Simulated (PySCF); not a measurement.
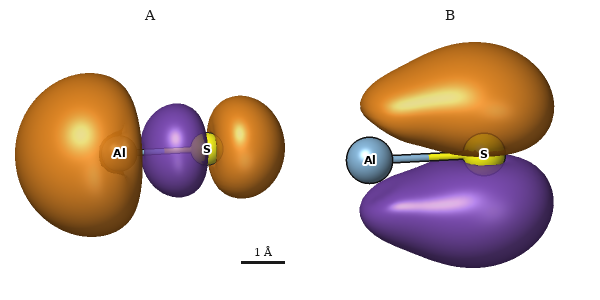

Figure 1: AlS (charge −1). Two frontier orbitals, each drawn at the value that holds 80 % of its norm (orange and purple are the two phases), in no order; of a degenerate pair one member is drawn.

All numbers below come from PySCF 2.14.0, PBE0/def2-SVPD, non-relativistic Hamiltonian with scalar-relativistic core potentials where named, at a bond length of 2.115 Å.

> Label each orbital by symmetry, say whether it is occupied, and order them by energy.

Orbital B: π, occupied, −1.55 eV; mainly on S (85 %).
Orbital A: σ, occupied, −0.90 eV; shared between the atoms (Al 70 %, S 30 %).
